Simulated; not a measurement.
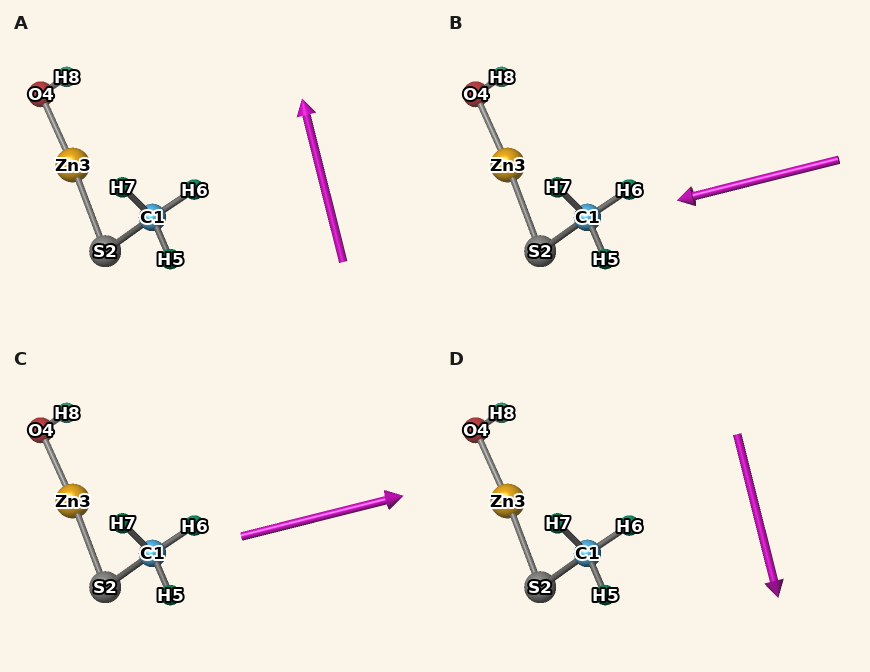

The same molecule four times, each with an arrow. The geometry was computed by an optimisation with PBE0-D4/def2-TZVP. No frequency run is at hand to confirm it as a minimum. Level of theory: RKS ωB97M-V/def2-TZVPP.

**Which arrow points along the dipole moment, from the negative to the positive end?**

C. The dipole moment is 1.89 D; it points from the side of O4 to the side of H6 (the outermost atoms at the two ends).

Time and hardware: the wB97M-V/def2-TZVPP single point behind this (8 atoms in its input) needed 6 s on 4 threads of Intel Xeon Platinum 8488C. The host was shared, so the time is rough. The program was a development build.
